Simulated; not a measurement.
**C₂H₁₂Si₃: a torsion, relaxed point by point**

Wanted for C₂H₁₂Si₃: a torsion, relaxed point by point.

Computed with an electronic-structure code (the levels named in each step, unless a step's input says otherwise).

**1. The starting structure**

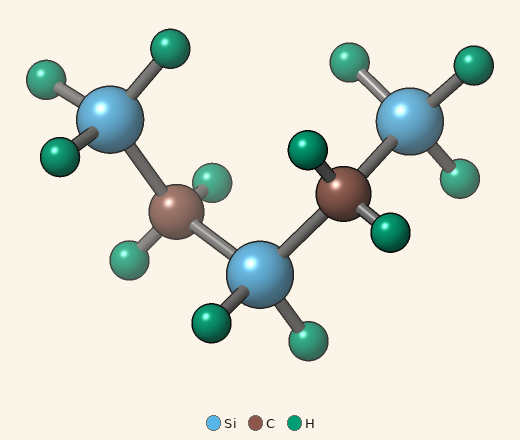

Start, viewed from a chosen angle; silicon blue, carbon brown, hydrogen teal.

Coordinates:

```xyz
17

Si   -2.1747    0.5118    0.8648
C    -1.2321    0.6792   -0.7732
Si   -0.0901   -0.7698   -1.2253
C     1.1863   -1.0714    0.1487
Si    2.2824    0.4094    0.6019
H    -2.9965   -0.7019    0.8459
H    -1.2407    0.4472    1.9924
H    -3.0517    1.6735    1.0518
H    -0.6426    1.5958   -0.7459
H    -1.9540    0.8102   -1.5795
H    -0.8950   -1.9853   -1.4257
H     0.6079   -0.4717   -2.4866
H     1.8267   -1.8996   -0.1552
H     0.6645   -1.4082    1.0447
H     3.2488    0.0123    1.6325
H     3.0159    0.8681   -0.5814
H     1.4696    1.5108    1.1254
```

**2. A rough first relaxation, PBE-D4/def2-SVP**

This run stands in another session on the same molecule. It ended at:

```xyz
17

Si   -2.1716    0.5189    0.8512
C    -1.2278    0.6871   -0.7817
Si   -0.0895   -0.7651   -1.2181
C     1.1816   -1.0822    0.1526
Si    2.2784    0.3943    0.6029
H    -3.0082   -0.7335    0.8457
H    -1.2158    0.4371    2.0123
H    -3.0811    1.6978    1.0759
H    -0.6281    1.6226   -0.7475
H    -1.9663    0.8105   -1.6033
H    -0.9264   -2.0016   -1.4299
H     0.6373   -0.4705   -2.5062
H     1.8364   -1.9219   -0.1664
H     0.6517   -1.4203    1.0696
H     3.2821    0.0215    1.6616
H     3.0254    0.8808   -0.6110
H     1.4463    1.5347    1.1275
```

**3. Relaxation, PBE0-D4/def2-TZVP**

This run stands in another session on the same molecule. It ended at:

```xyz
17

Si   -2.1675    0.4968    0.8328
C    -1.2091    0.6940   -0.7612
Si   -0.0871   -0.7448   -1.1859
C     1.1656   -1.0656    0.1696
Si    2.2709    0.3877    0.5755
H    -2.9885   -0.7436    0.7887
H    -1.2393    0.3937    1.9915
H    -3.0730    1.6536    1.0676
H    -0.6150    1.6125   -0.7032
H    -1.9230    0.8272   -1.5814
H    -0.9232   -1.9595   -1.4007
H     0.6401   -0.4624   -2.4556
H     1.7968   -1.9067   -0.1374
H     0.6427   -1.3753    1.0809
H     3.2702    0.0338    1.6193
H     2.9993    0.8353   -0.6425
H     1.4646    1.5336    1.0771
```

**4. Turn 0°, PBE0-D4/def2-TZVP**

input.yaml

```yaml
crystal:
  periodic: [false, false, false]
  atoms:
    - { symbol: Si, position_ang: [-2.1674065, 0.49683245, 0.83288744] }
    - { symbol: C, position_ang: [-1.20906076, 0.69394689, -0.76116425] }
    - { symbol: Si, position_ang: [-0.08708202, -0.74481031, -1.18598167] }
    - { symbol: C, position_ang: [1.16560057, -1.06554229, 0.16946953] }
    - { symbol: Si, position_ang: [2.27077444, 0.38770641, 0.57560143] }
    - { symbol: H, position_ang: [-2.98843216, -0.74354107, 0.78896529] }
    - { symbol: H, position_ang: [-1.23908464, 0.3936992, 1.99148393] }
    - { symbol: H, position_ang: [-3.072943, 1.65360367, 1.06766528] }
    - { symbol: H, position_ang: [-0.61504116, 1.61240576, -0.70326975] }
    - { symbol: H, position_ang: [-1.92301047, 0.82720873, -1.58135843] }
    - { symbol: H, position_ang: [-0.92317214, -1.9595545, -1.40073967] }
    - { symbol: H, position_ang: [0.64001206, -0.46237415, -2.45575873] }
    - { symbol: H, position_ang: [1.79678864, -1.90673424, -0.13744841] }
    - { symbol: H, position_ang: [0.64266823, -1.37528824, 1.0807195] }
    - { symbol: H, position_ang: [3.26993384, 0.03384767, 1.61948981] }
    - { symbol: H, position_ang: [2.99952727, 0.83532539, -0.6422221] }
    - { symbol: H, position_ang: [1.46433782, 1.53360862, 1.07693083] }
basis:
  gaussian: { orbitals: def2-TZVP }
hamiltonian:
  xc: pbe0
  dispersion: d4
output:
  forces: true
```

Started as:

```
dft run input.yaml --threads 8 --pin off --max-ram 22528MiB --backend cpu --events-out ev --progress --plain --runs-dir out
```

The program printed (excerpt; [...] marks lines left out):

```text
Warning: RAYON_NUM_THREADS=8 ignored (pool sized by the plan → 8); use --threads N
[...]
Functional definition: PBE0
[...]
1692 factors; their error is unknown
[...]
mean field -25891.66298185 eV, -951.5010645836 hartree, gradient 2.6e-5 eV, S^2 0.000000; 0 other end points of the search recorded, 0 dependent functions left out
[...]
reference -25891.66302462 eV, -951.5010661552 hartree; 33, 33 occupied and 212, 212 virtual orbitals, 1692 factors
Total energy: -25892.05348862 eV, -951.5154154427 hartree
Atom 0 at    -2.167406     0.496832     0.832887 Å, force     0.000993     0.000113     0.000414 eV/Å
Atom 1 at    -1.209061     0.693947    -0.761164 Å, force    -0.000759    -0.001045     0.000095 eV/Å
[...]
Atom 9 at    -1.923010     0.827209    -1.581358 Å, force     0.000099     0.000321    -0.000136 eV/Å
Atom 10 at    -0.923172    -1.959555    -1.400740 Å, force     0.000021     0.000010     0.000011 eV/Å
Atom 11 at     0.640012    -0.462374    -2.455759 Å, force    -0.000050     0.000037    -0.000020 eV/Å
Atom 12 at     1.796789    -1.906734    -0.137448 Å, force    -0.000124    -0.000150     0.000187 eV/Å
Atom 13 at     0.642668    -1.375288     1.080720 Å, force     0.000085    -0.000234     0.000183 eV/Å
Atom 14 at     3.269934     0.033848     1.619490 Å, force     0.000090    -0.000030    -0.000077 eV/Å
Atom 15 at     2.999527     0.835325    -0.642222 Å, force     0.000411    -0.000122     0.000152 eV/Å
Atom 16 at     1.464338     1.533609     1.076931 Å, force    -0.000097    -0.000023    -0.000266 eV/Å
Dipole moment:    -0.003456    -0.029163    -0.046483 e Å
```

Wall time 1.1 s (8 threads of AMD EPYC 9R45 (Zen 5), shared host); peak memory 0.85 GiB.

The dihedral of atoms 3, 2, 1, 6 is held, and an outer optimiser relaxed the rest on the program's forces (PBE0-D4/def2-TZVP); its steps aren't shown.

**5. Turn 20°, PBE0-D4/def2-TZVP**

input.yaml

```yaml
crystal:
  periodic: [false, false, false]
  atoms:
    - { symbol: Si, position_ang: [-2.14192631, 0.47220027, 0.84451967] }
    - { symbol: C, position_ang: [-1.23461098, 0.70417662, -0.77691899] }
    - { symbol: Si, position_ang: [-0.08561517, -0.71166659, -1.20424163] }
    - { symbol: C, position_ang: [1.13077018, -1.04488153, 0.18134181] }
    - { symbol: Si, position_ang: [2.28055516, 0.37758334, 0.57398546] }
    - { symbol: H, position_ang: [-2.51472369, -0.95781294, 1.03120246] }
    - { symbol: H, position_ang: [-1.26187671, 0.85380815, 1.9820418] }
    - { symbol: H, position_ang: [-3.3779088, 1.29697984, 0.90920628] }
    - { symbol: H, position_ang: [-0.67745963, 1.64560651, -0.74245356] }
    - { symbol: H, position_ang: [-1.9692937, 0.79577691, -1.58414304] }
    - { symbol: H, position_ang: [-0.90872355, -1.92668522, -1.46059734] }
    - { symbol: H, position_ang: [0.67233784, -0.40236811, -2.44979156] }
    - { symbol: H, position_ang: [1.73765961, -1.91561727, -0.09003236] }
    - { symbol: H, position_ang: [0.57815129, -1.31484519, 1.08838021] }
    - { symbol: H, position_ang: [3.20124054, 0.03679498, 1.69184434] }
    - { symbol: H, position_ang: [3.09697915, 0.72125786, -0.62139322] }
    - { symbol: H, position_ang: [1.50400078, 1.58506427, 0.96603567] }
basis:
  gaussian: { orbitals: def2-TZVP }
hamiltonian:
  xc: pbe0
  dispersion: d4
output:
  forces: true
```

Started as:

```
dft run input.yaml --threads 8 --pin off --max-ram 22528MiB --backend cpu --events-out ev --progress --plain --runs-dir out
```

The program printed (excerpt; [...] marks lines left out):

```text
Warning: RAYON_NUM_THREADS=8 ignored (pool sized by the plan → 8); use --threads N
[...]
[... 1 set-up line as earlier in the session ...]
[...]
1692 factors; their error is unknown
[...]
mean field -25891.65163268 eV, -951.5006475093 hartree, gradient 1.4e-5 eV, S^2 0.000000; 0 other end points of the search recorded, 0 dependent functions left out
[...]
reference -25891.65167561 eV, -951.5006490870 hartree; 33, 33 occupied and 212, 212 virtual orbitals, 1692 factors
[...]
Atom 12 at     1.737660    -1.915617    -0.090032 Å, force     0.000443     0.000277     0.000003 eV/Å
Atom 13 at     0.578151    -1.314845     1.088380 Å, force    -0.000237    -0.000634    -0.000361 eV/Å
Atom 14 at     3.201241     0.036795     1.691844 Å, force     0.000018     0.000021     0.000005 eV/Å
Atom 15 at     3.096979     0.721258    -0.621393 Å, force     0.000077    -0.000131    -0.000042 eV/Å
Atom 16 at     1.504001     1.585064     0.966036 Å, force     0.000167     0.000095    -0.000084 eV/Å
Dipole moment:    -0.023431    -0.024848    -0.048968 e Å
```

Run time: 1.1 s. Hardware: 8 threads of AMD EPYC 9R45 (Zen 5), shared host; peak memory 0.84 GiB.

**6. Turn 40°, PBE0-D4/def2-TZVP**

input.yaml

```yaml
crystal:
  periodic: [false, false, false]
  atoms:
    - { symbol: Si, position_ang: [-2.1452006, 0.49285439, 0.8331562] }
    - { symbol: C, position_ang: [-1.20859397, 0.7049427, -0.77953701] }
    - { symbol: Si, position_ang: [-0.08926, -0.73765259, -1.1934556] }
    - { symbol: C, position_ang: [1.15075967, -1.05909201, 0.17382771] }
    - { symbol: Si, position_ang: [2.2620994, 0.38868032, 0.58298854] }
    - { symbol: H, position_ang: [-2.14101259, -0.93403991, 1.26379457] }
    - { symbol: H, position_ang: [-1.49704367, 1.27842428, 1.91706805] }
    - { symbol: H, position_ang: [-3.55956334, 0.93449026, 0.70730188] }
    - { symbol: H, position_ang: [-0.6283394, 1.63154682, -0.73912886] }
    - { symbol: H, position_ang: [-1.92853956, 0.8150803, -1.59695199] }
    - { symbol: H, position_ang: [-0.93553441, -1.94538043, -1.40630347] }
    - { symbol: H, position_ang: [0.65084188, -0.46913553, -2.45911799] }
    - { symbol: H, position_ang: [1.77833648, -1.90684466, -0.12222196] }
    - { symbol: H, position_ang: [0.61618214, -1.36289969, 1.08078285] }
    - { symbol: H, position_ang: [3.25425007, 0.03100454, 1.63227987] }
    - { symbol: H, position_ang: [2.99952519, 0.83294418, -0.6307184] }
    - { symbol: H, position_ang: [1.45570268, 1.53645579, 1.0803398] }
basis:
  gaussian: { orbitals: def2-TZVP }
hamiltonian:
  xc: pbe0
  dispersion: d4
output:
  forces: true
```

Started as:

```
dft run input.yaml --threads 8 --pin off --max-ram 22528MiB --backend cpu --events-out ev --progress --plain --runs-dir out
```

The program printed (excerpt; [...] marks lines left out):

```text
Warning: RAYON_NUM_THREADS=8 ignored (pool sized by the plan → 8); use --threads N
[...]
[... 1 set-up line as earlier in the session ...]
[...]
1692 factors; their error is unknown
[...]
mean field -25891.62718198 eV, -951.4997489625 hartree, gradient 1.3e-5 eV, S^2 0.000000; 0 other end points of the search recorded, 0 dependent functions left out
[...]
reference -25891.62722467 eV, -951.4997505313 hartree; 33, 33 occupied and 212, 212 virtual orbitals, 1692 factors
[...]
Atom 12 at     1.778336    -1.906845    -0.122222 Å, force     0.000138    -0.000130     0.001095 eV/Å
Atom 13 at     0.616182    -1.362900     1.080783 Å, force    -0.000623     0.000787    -0.000064 eV/Å
Atom 14 at     3.254250     0.031005     1.632280 Å, force     0.000217    -0.000219    -0.000281 eV/Å
Atom 15 at     2.999525     0.832944    -0.630718 Å, force    -0.000154     0.000186    -0.000083 eV/Å
Atom 16 at     1.455703     1.536456     1.080340 Å, force     0.000092    -0.000016     0.000115 eV/Å
Dipole moment:    -0.012992    -0.026108    -0.051941 e Å
```

Wall time 1.1 s (8 threads of AMD EPYC 9R45 (Zen 5), shared host); peak memory 0.85 GiB.

**7. Turn 60°, PBE0-D4/def2-TZVP**

input.yaml

```yaml
crystal:
  periodic: [false, false, false]
  atoms:
    - { symbol: Si, position_ang: [-2.10339864, 0.55961049, 0.82566783] }
    - { symbol: C, position_ang: [-1.16131753, 0.69152106, -0.79492377] }
    - { symbol: Si, position_ang: [-0.09638574, -0.79699293, -1.19100782] }
    - { symbol: C, position_ang: [1.18753841, -1.10569807, 0.13850693] }
    - { symbol: Si, position_ang: [2.18058666, 0.401644, 0.62554409] }
    - { symbol: H, position_ang: [-1.76980894, -0.7046199, 1.54093352] }
    - { symbol: H, position_ang: [-1.77497238, 1.6908804, 1.73263313] }
    - { symbol: H, position_ang: [-3.57064381, 0.55670021, 0.58282992] }
    - { symbol: H, position_ang: [-0.53014402, 1.58538346, -0.76936227] }
    - { symbol: H, position_ang: [-1.87607238, 0.83348825, -1.61112593] }
    - { symbol: H, position_ang: [-0.97517019, -1.9923579, -1.3344777] }
    - { symbol: H, position_ang: [0.6051527, -0.58740479, -2.48914141] }
    - { symbol: H, position_ang: [1.87199079, -1.88143607, -0.22113695] }
    - { symbol: H, position_ang: [0.69574616, -1.50285696, 1.03259996] }
    - { symbol: H, position_ang: [3.29068518, 0.05019286, 1.55123311] }
    - { symbol: H, position_ang: [2.76126179, 1.05602309, -0.5789342] }
    - { symbol: H, position_ang: [1.3025015, 1.39154475, 1.3078461] }
basis:
  gaussian: { orbitals: def2-TZVP }
hamiltonian:
  xc: pbe0
  dispersion: d4
output:
  forces: true
```

Started as:

```
dft run input.yaml --threads 8 --pin off --max-ram 22528MiB --backend cpu --events-out ev --progress --plain --runs-dir out
```

The program printed (excerpt; [...] marks lines left out):

```text
Warning: RAYON_NUM_THREADS=8 ignored (pool sized by the plan → 8); use --threads N
[...]
[... 1 set-up line as earlier in the session ...]
[...]
1692 factors; their error is unknown
[...]
mean field -25891.61429743 eV, -951.4992754639 hartree, gradient 1.1e-5 eV, S^2 0.000000; 0 other end points of the search recorded, 0 dependent functions left out
[...]
reference -25891.61434021 eV, -951.4992770362 hartree; 33, 33 occupied and 212, 212 virtual orbitals, 1692 factors
[...]
Atom 12 at     1.871991    -1.881436    -0.221137 Å, force     0.000155     0.000066    -0.000348 eV/Å
Atom 13 at     0.695746    -1.502857     1.032600 Å, force     0.000539    -0.000106     0.000121 eV/Å
Atom 14 at     3.290685     0.050193     1.551233 Å, force    -0.000018    -0.000055    -0.000017 eV/Å
Atom 15 at     2.761262     1.056023    -0.578934 Å, force    -0.000069     0.000011    -0.000016 eV/Å
Atom 16 at     1.302501     1.391545     1.307846 Å, force     0.000020     0.000022    -0.000004 eV/Å
Dipole moment:     0.017788    -0.031200    -0.057606 e Å
```

It took 1.1 s on 8 threads of AMD EPYC 9R45 (Zen 5), shared host; peak memory 0.85 GiB.

**8. Turn 80°, PBE0-D4/def2-TZVP**

input.yaml

```yaml
crystal:
  periodic: [false, false, false]
  atoms:
    - { symbol: Si, position_ang: [-2.1002973, 0.57634054, 0.82337428] }
    - { symbol: C, position_ang: [-1.14567911, 0.68802469, -0.787832] }
    - { symbol: Si, position_ang: [-0.10236876, -0.81598744, -1.18476644] }
    - { symbol: C, position_ang: [1.20279023, -1.11641105, 0.12611245] }
    - { symbol: Si, position_ang: [2.16236048, 0.40673172, 0.62948148] }
    - { symbol: H, position_ang: [-1.47468298, -0.40281672, 1.75526099] }
    - { symbol: H, position_ang: [-2.16686197, 1.8924849, 1.51204913] }
    - { symbol: H, position_ang: [-3.48694224, 0.10638931, 0.56127939] }
    - { symbol: H, position_ang: [-0.48711276, 1.56235235, -0.75007313] }
    - { symbol: H, position_ang: [-1.85214931, 0.86104582, -1.60538405] }
    - { symbol: H, position_ang: [-0.98746612, -2.0100057, -1.30092061] }
    - { symbol: H, position_ang: [0.57730189, -0.6234623, -2.49685587] }
    - { symbol: H, position_ang: [1.90217218, -1.86822101, -0.25485628] }
    - { symbol: H, position_ang: [0.73174645, -1.53962763, 1.01902422] }
    - { symbol: H, position_ang: [3.29342303, 0.06792426, 1.53416024] }
    - { symbol: H, position_ang: [2.70928088, 1.09934298, -0.56961814] }
    - { symbol: H, position_ang: [1.26909563, 1.36193441, 1.34138734] }
basis:
  gaussian: { orbitals: def2-TZVP }
hamiltonian:
  xc: pbe0
  dispersion: d4
output:
  forces: true
```

Started as:

```
dft run input.yaml --threads 8 --pin off --max-ram 22528MiB --backend cpu --events-out ev --progress --plain --runs-dir out
```

The program printed (excerpt; [...] marks lines left out):

```text
Warning: RAYON_NUM_THREADS=8 ignored (pool sized by the plan → 8); use --threads N
[...]
[... 1 set-up line as earlier in the session ...]
[...]
1692 factors; their error is unknown
[...]
mean field -25891.62883829 eV, -951.4998098309 hartree, gradient 1.3e-5 eV, S^2 0.000000; 0 other end points of the search recorded, 0 dependent functions left out
[...]
reference -25891.62888086 eV, -951.4998113954 hartree; 33, 33 occupied and 212, 212 virtual orbitals, 1692 factors
[...]
Atom 12 at     1.902172    -1.868221    -0.254856 Å, force     0.000087     0.000020     0.000409 eV/Å
Atom 13 at     0.731746    -1.539628     1.019024 Å, force    -0.000473     0.000134    -0.000147 eV/Å
Atom 14 at     3.293423     0.067924     1.534160 Å, force     0.000147     0.000020    -0.000159 eV/Å
Atom 15 at     2.709281     1.099343    -0.569618 Å, force    -0.000134     0.000099    -0.000023 eV/Å
Atom 16 at     1.269096     1.361934     1.341387 Å, force     0.000063    -0.000113     0.000213 eV/Å
Dipole moment:     0.030428    -0.032568    -0.057470 e Å
```

Wall time 1.1 s (8 threads of AMD EPYC 9R45 (Zen 5), shared host); peak memory 0.85 GiB.

(Part 1 of 3 ends here.)
